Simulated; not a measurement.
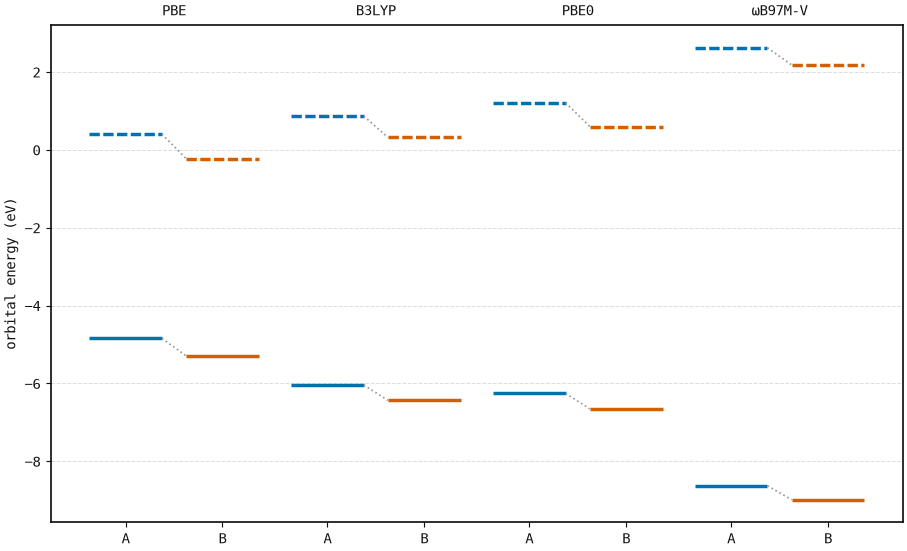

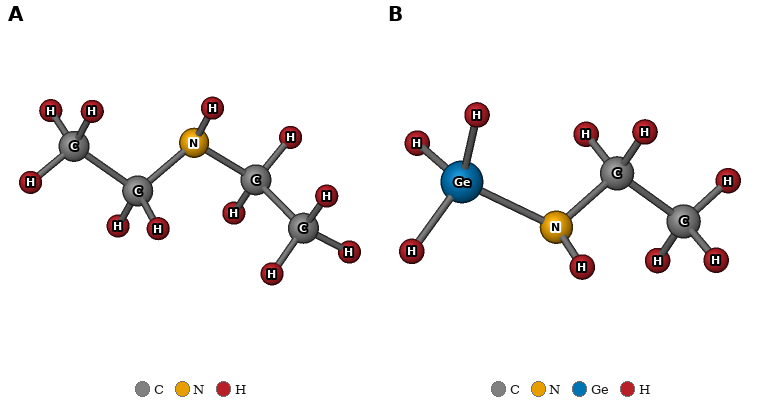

One change: A, C₄H₁₁N (SMILES CCNCC), becomes B, C₂H₉GeN (SMILES CC[NH][GeH3]). C₂H₅ on N is replaced by GeH₃. HOMO (solid) and LUMO (dashed) computed in def2-TZVPP at PBE0-D4/def2-TZVP geometries, both minima by their frequencies, gas phase. Empty levels above zero depend strongly on the basis.

What does the change do to HOMO and LUMO?

Answer. PBE: the HOMO falls by 0.44 eV, the LUMO falls by 0.63 eV, and the separation goes from 5.25 to 5.06 eV. B3LYP: the HOMO falls by 0.40 eV, the LUMO falls by 0.55 eV, and the separation goes from 6.91 to 6.76 eV. PBE0: the HOMO falls by 0.40 eV, the LUMO falls by 0.61 eV, and the separation goes from 7.47 to 7.25 eV. ωB97M-V: the HOMO falls by 0.36 eV, the LUMO falls by 0.44 eV, and the separation goes from 11.25 to 11.17 eV.

Do the functionals agree on the effect?

Answer. They agree on the direction for both levels; the HOMO shift lies between −0.44 and −0.36 eV and the LUMO shift between −0.63 and −0.44 eV, while the separations themselves differ by up to 6.1 eV between functionals.

Note: one conformer of each flexible molecule.
